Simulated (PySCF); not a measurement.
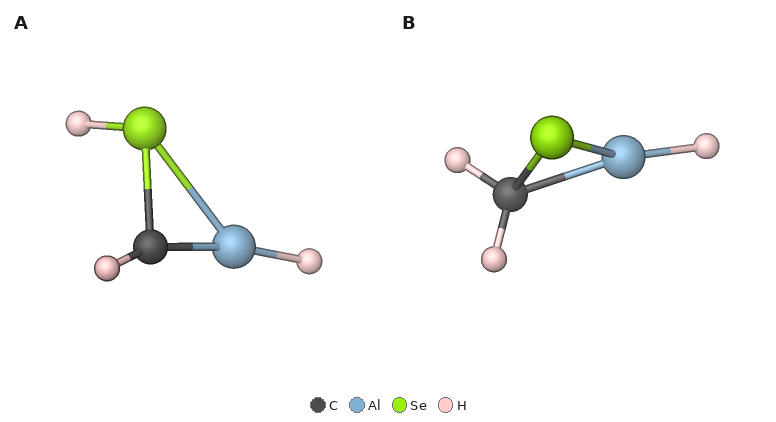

2 stationary structures of one formula. Geometries: PBE0-D4/def2-TZVP. Electronic energies: B3LYP-D4/def2-TZVPP (PySCF 2.14.0), without zero-point energy. No frequency run is at hand to confirm each as a minimum.

**Which is lowest in energy, and by how much?**

B is lowest (Cs); A lies 208.2 kJ/mol above it (C1).

Time and hardware: two timed runs behind this (B3LYP-D4/def2-TZVPP; inputs of 6 atoms) took 10 s of wall time each, on 2 threads of Intel Xeon Platinum 8124M. The hosts were shared, so the times are rough.
